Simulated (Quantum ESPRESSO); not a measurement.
**Band extrema and thermoelectric coefficients of ZrC (invented, zincblende type)**

Wanted: the gap, valleys, effective masses and constant-relaxation-time transport of ZrC (invented, zincblende type).

Method: DFT PBE, scalar-relativistic, plane waves, PseudoDojo stringent norm-conserving pseudopotentials, in Quantum ESPRESSO 7.5.

### Step 1. The structure

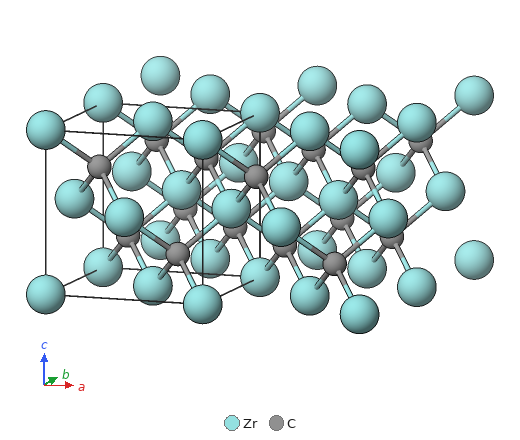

The cell as given, slightly off an axis (zirconium light teal, carbon grey). 2×2×1 cells are drawn. This picture shows the conventional cell, with its axes. Bonds to atoms that aren't drawn are left out. Some periodic images of atoms are drawn too.

As a file:

```cif
data_structure
_symmetry_space_group_name_H-M 'F-43m'
_symmetry_Int_Tables_number 216
_cell_length_a 5.6811
_cell_length_b 5.6811
_cell_length_c 5.6811
_cell_angle_alpha 90.000
_cell_angle_beta 90.000
_cell_angle_gamma 90.000
_cell_volume 183.36
loop_
_atom_site_label
_atom_site_type_symbol
_atom_site_symmetry_multiplicity
_atom_site_Wyckoff_symbol
_atom_site_fract_x
_atom_site_fract_y
_atom_site_fract_z
_atom_site_occupancy
Zr1 Zr 4 a 0.00000 0.00000 0.00000 1
C1 C 4 d 0.25000 0.25000 0.75000 1
```

### Step 2. A first look on a coarse mesh

A cheap first run: it tells metal from semiconductor and sets the mesh and the occupations of what follows.

Contents of probe.in:

```
&control
   calculation = 'scf'
   prefix = 'x'
   outdir = './tmp'
   pseudo_dir = './pseudo'
   tprnfor = .true.
   tstress = .true.
   verbosity = 'high'
/
&system
   ibrav = 0
   nat = 2
   ntyp = 2
   ecutwfc = 82.0
   occupations = 'smearing'
   smearing = 'gaussian'
   degauss = 0.01
/
&electrons
   conv_thr = 1.0d-07
   mixing_beta = 0.7
   electron_maxstep = 100
/
ATOMIC_SPECIES
 Zr     91.2240  Zr.upf
 C      12.0110  C.upf
CELL_PARAMETERS angstrom
     0.000000000    2.840560000    2.840560000
     2.840560000    0.000000000    2.840560000
     2.840560000    2.840560000    0.000000000
ATOMIC_POSITIONS crystal
 Zr     0.000000000   0.000000000   0.000000000
 C      0.250000000   0.250000000   0.250000000
K_POINTS automatic
 6 6 6 0 0 0
```

Command:

```
> OMP_NUM_THREADS=1 mpirun -n 4 pw.x -nk 4 -in probe.in > probe.out
```

Output:

```text
Program PWSCF v.7.5

     This program is part of the open-source Quantum ESPRESSO suite
     for quantum simulation of materials; please cite
         "P. Giannozzi et al., J. Phys.:Condens. Matter 21 395502 (2009);
         "P. Giannozzi et al., J. Phys.:Condens. Matter 29 465901 (2017);
         "P. Giannozzi et al., J. Chem. Phys. 152 154105 (2020);
     in publications or presentations arising from this work. More details at

     Message from routine setup:
     using ibrav=0 with symmetry is DISCOURAGED, use correct ibrav instead

     G-vector sticks info
     --------------------
     sticks:   dense  smooth     PW     G-vecs:    dense   smooth      PW
     Sum        1285    1285    379                30923    30923    4909

     Using Slab Decomposition

     bravais-lattice index     =            0
     lattice parameter (alat)  =       7.5913  a.u.
     unit-cell volume          =     309.3417 (a.u.)^3
     number of atoms/cell      =            2
     number of atomic types    =            2
     number of electrons       =        16.00
     number of Kohn-Sham states=           12
     kinetic-energy cutoff     =      82.0000  Ry
     charge density cutoff     =     328.0000  Ry
     scf convergence threshold =      1.0E-07
     mixing beta               =       0.7000
     number of iterations used =            8  plain     mixing
     Exchange-correlation= PBE
                           (   1   4   3   4   0   0   0)

     celldm(1)=   7.591329  celldm(2)=   0.000000  celldm(3)=   0.000000
     celldm(4)=   0.000000  celldm(5)=   0.000000  celldm(6)=   0.000000

     crystal axes: (cart. coord. in units of alat)
               a(1) = (   0.000000   0.707107   0.707107 )
               a(2) = (   0.707107   0.000000   0.707107 )
               a(3) = (   0.707107   0.707107   0.000000 )

     reciprocal axes: (cart. coord. in units 2 pi/alat)
               b(1) = ( -0.707107  0.707107  0.707107 )
               b(2) = (  0.707107 -0.707107  0.707107 )
               b(3) = (  0.707107  0.707107 -0.707107 )

     PseudoPot. # 1 for Zr read from file:
     ./pseudo/Zr.upf
     Pseudo is Norm-conserving + core correction, Zval = 12.0
     Using radial grid of 1622 points,  6 beta functions with:
                l(1) =   0
                l(2) =   0
                l(3) =   1
                l(4) =   1
                l(5) =   2
                l(6) =   2

     PseudoPot. # 2 for C  read from file:
     ./pseudo/C.upf
     Pseudo is Norm-conserving + core correction, Zval =  4.0
     Using radial grid of 1248 points,  4 beta functions with:
                l(1) =   0
                l(2) =   0
                l(3) =   1
                l(4) =   1

     atomic species   valence    mass     pseudopotential
     Zr               12.00    91.22400     Zr( 1.00)
     C                 4.00    12.01100     C ( 1.00)

     24 Sym. Ops. (no inversion) found

                                    s                        frac. trans.

      isym =  1     identity

 cryst.   s( 1) = (     1          0          0      )
                  (     0          1          0      )
                  (     0          0          1      )

 cart.    s( 1) = (  1.0000000 -0.0000000  0.0000000 )
                  ( -0.0000000  1.0000000  0.0000000 )
                  ( -0.0000000  0.0000000  1.0000000 )

      isym =  2     180 deg rotation - cart. axis [0,0,1]

 cryst.   s( 2) = (     0          1         -1      )
                  (     1          0         -1      )
                  (     0          0         -1      )

 cart.    s( 2) = ( -1.0000000  0.0000000  0.0000000 )
                  (  0.0000000 -1.0000000  0.0000000 )
                  (  0.0000000 -0.0000000  1.0000000 )

      isym =  3     180 deg rotation - cart. axis [0,1,0]

 cryst.   s( 3) = (     0         -1          1      )
                  (     0         -1          0      )
                  (     1         -1          0      )

 cart.    s( 3) = ( -1.0000000 -0.0000000 -0.0000000 )
                  (  0.0000000  1.0000000 -0.0000000 )
                  (  0.0000000  0.0000000 -1.0000000 )

      isym =  4     180 deg rotation - cart. axis [1,0,0]

 cryst.   s( 4) = (    -1          0          0      )
                  (    -1          0          1      )
                  (    -1          1          0      )

 cart.    s( 4) = (  1.0000000  0.0000000 -0.0000000 )
                  ( -0.0000000 -1.0000000 -0.0000000 )
                  ( -0.0000000 -0.0000000 -1.0000000 )

      isym =  5     120 deg rotation - cart. axis [-1,-1,-1]

 cryst.   s( 5) = (     0          0          1      )
[...]
cart.    s( 5) = (  0.0000000  1.0000000 -0.0000000 )
[...]
isym =  6     120 deg rotation - cart. axis [-1,1,1]

 cryst.   s( 6) = (     1         -1          0      )
[...]
cart.    s( 6) = ( -0.0000000 -1.0000000 -0.0000000 )
[...]
isym =  7     120 deg rotation - cart. axis [1,1,-1]

 cryst.   s( 7) = (    -1          1          0      )
[...]
cart.    s( 7) = ( -0.0000000  1.0000000  0.0000000 )
[...]
isym =  8     120 deg rotation - cart. axis [1,-1,1]

 cryst.   s( 8) = (     0          0         -1      )
[...]
cart.    s( 8) = (  0.0000000 -1.0000000  0.0000000 )
[...]
isym =  9     120 deg rotation - cart. axis [1,1,1]

 cryst.   s( 9) = (     0          1          0      )
[...]
cart.    s( 9) = ( -0.0000000  0.0000000  1.0000000 )
[...]
isym = 10     120 deg rotation - cart. axis [-1,1,-1]

 cryst.   s(10) = (    -1          0          1      )
[...]
cart.    s(10) = (  0.0000000 -0.0000000  1.0000000 )
[...]
isym = 11     120 deg rotation - cart. axis [1,-1,-1]

 cryst.   s(11) = (     1          0         -1      )
[...]
cart.    s(11) = (  0.0000000  0.0000000 -1.0000000 )
[...]
isym = 12     120 deg rotation - cart. axis [-1,-1,1]

 cryst.   s(12) = (     0         -1          0      )
[...]
cart.    s(12) = ( -0.0000000 -0.0000000 -1.0000000 )
[...]
isym = 13     inv. 180 deg rotation - cart. axis [1,1,0]

 cryst.   s(13) = (     1          0         -1      )
[...]
cart.    s(13) = (  0.0000000 -1.0000000  0.0000000 )
[...]
isym = 14     inv. 180 deg rotation - cart. axis [1,-1,0]

[...]
9.4257   9.4360   9.4360  11.6158

     occupation numbers
     1.0000   1.0000   1.0000   1.0000   1.0000   1.0000   1.0000   1.0000
     0.0000   0.0000   0.0000   0.0000

          k = 0.2357 0.0000-0.0000 (  3863 PWs)   bands (ev):

   -42.3307 -20.2401 -20.2231 -20.2231  -1.7799   4.8098   5.5864   5.5864
     8.4823   9.2183  10.3603  12.6683

     occupation numbers
     1.0000   1.0000   1.0000   1.0000   1.0000   1.0000   1.0000   1.0000
     0.0000   0.0000   0.0000   0.0000

          k = 0.3536 0.1179-0.1179 (  3880 PWs)   bands (ev):

   -42.3278 -20.2795 -20.2326 -20.2320  -1.4546   4.6145   5.7606   5.8490
     8.3091   9.3897  10.7105  11.9905

     occupation numbers
     1.0000   1.0000   1.0000   1.0000   1.0000   1.0000   1.0000   1.0000
     0.0000   0.0000   0.0000   0.0000

          k =-0.2357-0.4714 0.4714 (  3884 PWs)   bands (ev):

   -42.3255 -20.3104 -20.2447 -20.2351  -1.2052   4.9130   5.6728   5.9647
     8.6642   9.4618   9.5091  11.4842

     occupation numbers
     1.0000   1.0000   1.0000   1.0000   1.0000   1.0000   1.0000   1.0000
     0.0000   0.0000   0.0000   0.0000

          k =-0.1179-0.3536 0.3536 (  3875 PWs)   bands (ev):

   -42.3261 -20.3018 -20.2478 -20.2292  -1.2663   4.9490   5.5526   5.8917
     8.8425   9.2091   9.7411  11.4016

     occupation numbers
     1.0000   1.0000   1.0000   1.0000   1.0000   1.0000   1.0000   1.0000
     0.0000   0.0000   0.0000   0.0000

          k = 0.0000-0.2357 0.2357 (  3873 PWs)   bands (ev):

[...]
occupation numbers
[...]
k = 0.4714 0.0000-0.0000 (  3876 PWs)   bands (ev):

[...]
occupation numbers
[...]
k =-0.1179-0.5893 0.5893 (  3886 PWs)   bands (ev):

[...]
occupation numbers
[...]
k =-0.0000-0.4714 0.4714 (  3875 PWs)   bands (ev):

[...]
occupation numbers
[...]
k =-0.7071 0.0000 0.0000 (  3892 PWs)   bands (ev):

   -42.3238 -20.3183 -20.2527 -20.2527  -1.0221   4.3058   6.7417   6.7417
     7.4408   9.8324   9.9271  10.4312

     occupation numbers
     1.0000   1.0000   1.0000   1.0000   1.0000   1.0000   0.9996   0.9996
     0.0001   0.0000   0.0000   0.0000

          k =-0.2357-0.4714 0.7071 (  3895 PWs)   bands (ev):

   -42.3255 -20.2953 -20.2567 -20.2380  -1.2034   4.7439   5.7127   6.2257
     8.1981   9.3149   9.9238  11.1542

     occupation numbers
     1.0000   1.0000   1.0000   1.0000   1.0000   1.0000   1.0000   1.0000
     0.0000   0.0000   0.0000   0.0000

          k =-0.1179-0.3536 0.5893 (  3880 PWs)   bands (ev):

   -42.3244 -20.2999 -20.2692 -20.2439  -1.0842   5.1352   5.5170   6.4341
     7.8418   9.1288   9.7626  11.0270

     occupation numbers
     1.0000   1.0000   1.0000   1.0000   1.0000   1.0000   1.0000   1.0000
     0.0000   0.0000   0.0000   0.0000

          k =-0.7071 0.2357 0.0000 (  3884 PWs)   bands (ev):

   -42.3238 -20.3037 -20.2674 -20.2531  -1.0244   4.7564   6.1102   6.7713
     7.3589   9.0915   9.8835  10.5890

     occupation numbers
     1.0000   1.0000   1.0000   1.0000   1.0000   1.0000   1.0000   0.9990
     0.0012   0.0000   0.0000   0.0000

     the Fermi energy is     7.0672 ev

!    total energy              =    -113.22721390 Ry
     estimated scf accuracy    <       0.00000008 Ry
     smearing contrib. (-TS)   =      -0.00000648 Ry
     internal energy E=F+TS    =    -113.22720742 Ry

     The total energy is F=E-TS. E is the sum of the following terms:
     one-electron contribution =     -35.53049043 Ry
     hartree contribution      =      21.62833853 Ry
     xc contribution           =     -23.82376651 Ry
     ewald contribution        =     -75.50128901 Ry

     convergence has been achieved in  13 iterations

     Forces acting on atoms (cartesian axes, Ry/au):

     atom    1 type  1   force =    -0.00000000    0.00000000    0.00000000
     atom    2 type  2   force =    -0.00000000    0.00000000    0.00000000
     The non-local contrib.  to forces
     atom    1 type  1   force =     0.00000000    0.00000000   -0.00000000
     atom    2 type  2   force =    -0.00000000   -0.00000000    0.00000000
     The ionic contribution  to forces
     atom    1 type  1   force =     0.00000000    0.00000000    0.00000000
     atom    2 type  2   force =     0.00000000   -0.00000000    0.00000000
     The local contribution  to forces
     atom    1 type  1   force =     0.00000000    0.00000000    0.00000000
     atom    2 type  2   force =    -0.00000000   -0.00000000   -0.00000000
     The core correction contribution to forces
     atom    1 type  1   force =     0.00000000   -0.00000000    0.00000000
     atom    2 type  2   force =    -0.00000000    0.00000000   -0.00000000
     The Hubbard contrib.    to forces
     atom    1 type  1   force =     0.00000000    0.00000000    0.00000000
     atom    2 type  2   force =     0.00000000    0.00000000    0.00000000
     The SCF correction term to forces
     atom    1 type  1   force =     0.00000000   -0.00000000    0.00000000
     atom    2 type  2   force =    -0.00000000    0.00000000   -0.00000000

     Total force =     0.000000     Total SCF correction =     0.000000

     Computing stress (Cartesian axis) and pressure

          total   stress  (Ry/bohr**3)                   (kbar)     P=     -255.21
  -0.00173485  -0.00000000   0.00000000         -255.21       -0.00        0.00
  -0.00000000  -0.00173485  -0.00000000           -0.00     -255.21       -0.00
   0.00000000  -0.00000000  -0.00173485            0.00       -0.00     -255.21

     kinetic stress (kbar)  11247.63     -0.00      0.00
                               -0.00  11247.63     -0.00
                               -0.00     -0.00  11247.63

     local   stress (kbar)  -6895.06      0.00      0.00
                                0.00  -6895.06      0.00
                                0.00      0.00  -6895.06

     nonloc. stress (kbar)   6930.44      0.00      0.00
                                0.00   6930.44      0.00
                                0.00      0.00   6930.44

     hartree stress (kbar)   3428.40     -0.00     -0.00
                               -0.00   3428.40      0.00
                               -0.00      0.00   3428.40

     exc-cor stress (kbar)   1402.98      0.00     -0.00
                                0.00   1402.98     -0.00
                               -0.00     -0.00   1402.98

     corecor stress (kbar)  -4401.57     -0.00      0.00
                               -0.00  -4401.57      0.00
                                0.00      0.00  -4401.57

     ewald   stress (kbar) -11968.02      0.00     -0.00
                                0.00 -11968.02      0.00
                               -0.00      0.00 -11968.02

     hubbard stress (kbar)      0.00      0.00      0.00
                                0.00      0.00      0.00
                                0.00      0.00      0.00

     DFT-D   stress (kbar)      0.00      0.00      0.00
[...]
XDM     stress (kbar)      0.00      0.00      0.00
[...]
dft-nl  stress (kbar)      0.00      0.00      0.00
                                0.00      0.00      0.00
                                0.00      0.00      0.00

     TS-vdW  stress (kbar)      0.00      0.00      0.00
                                0.00      0.00      0.00
                                0.00      0.00      0.00

     MDB     stress (kbar)      0.00      0.00      0.00
                                0.00      0.00      0.00
                                0.00      0.00      0.00

     3D-RISM stress (kbar)      0.00      0.00      0.00
                                0.00      0.00      0.00
                                0.00      0.00      0.00

     Writing all to output data dir ./tmp/x.save/ :
     XML data file, charge density, pseudopotentials, collected wavefunctions

   JOB DONE.
```

The job ended after 4.9 s (4 MPI ranks of Arm Neoverse V2, shared host; peak memory 0.08 GiB; 19 s of CPU time).

Numbers from this step:

| Quantity | Value |
| --- | --- |
| free energy | -1540.5347 eV |
| energy per atom | -770.2673 eV |
| volume per atom | 22.92 Å³ |
| pressure | -25.52 GPa |
| gap on the ground-state mesh | 0.5876 eV |

The cell starts stretched (-25.5 GPa), and the mesh shows a gap of 0.59 eV.

[end of part 1 of 6]

[Launcher and loader lines and one remark on files are left out of these logs.]

[Logs are printed without paths, hosts, clocks, repeated set-up lines and the standing remarks that a program may print on its own settings, such as how far it seeks lower states.]

[Hosts, paths, dates, database ids (printed as entryN), source tags and the programs' standing remarks are cut or masked in the printed files.]
